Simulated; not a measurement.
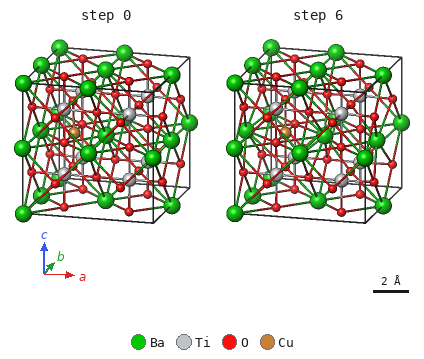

The structure of a defect cell of composition Ba$_{8}$Ti$_{8}$O$_{24}$Cu before (left) and after (right) a relaxation, at one scale.

Style: ball-and-stick. Shown: the cell of the calculation (origin shifted), slightly off an axis.

Level of theory: DFT, PBEsol, PAW, plane waves. (plane-wave cutoff 420 eV; k-point mesh 1 × 1 × 1; mesh shifted by (0.25, 0.25, 0.25); collinear spin; atoms relaxed in a fixed cell; force threshold 0.03 eV/Å; at most 80 steps)

> Describe what moved and what it gained.

After 6 geometry steps the energy has fallen by 4.627 eV per cell of the calculation. Largest force component: 14 eV/Å at the start, 0.026 eV/Å at the end. The largest moves, 0.39 Å, are those of Ba atoms. Largest moves by element: Ba 0.39 Å, O 0.10 Å, Ti 0.10 Å, Cu 0.05 Å. The cell stays as it was. Some distances before and after: Ba–Ba 3.958 → 3.174 Å, Ba–Cu 1.948 → 2.386 Å, Ba–O 2.782 → 3.156 Å, Ba–O 2.814 → 3.164 Å. Bond angles that change, for instance: Ba–O–Ba 91.1° → 76.0°, Ba–O–Ba 89.7° → 75.8°, Ba–O–Ba 89.3° → 75.9°. Cost: 20 s on 1 × NVIDIA H100 80GB HBM3 with 2 threads of AMD EPYC 7R13 Processor, peak memory 1.3 GiB.

Limits of the set-up: the periodic images lie only 7.9 Å apart, so the values are limited by the cell's size.
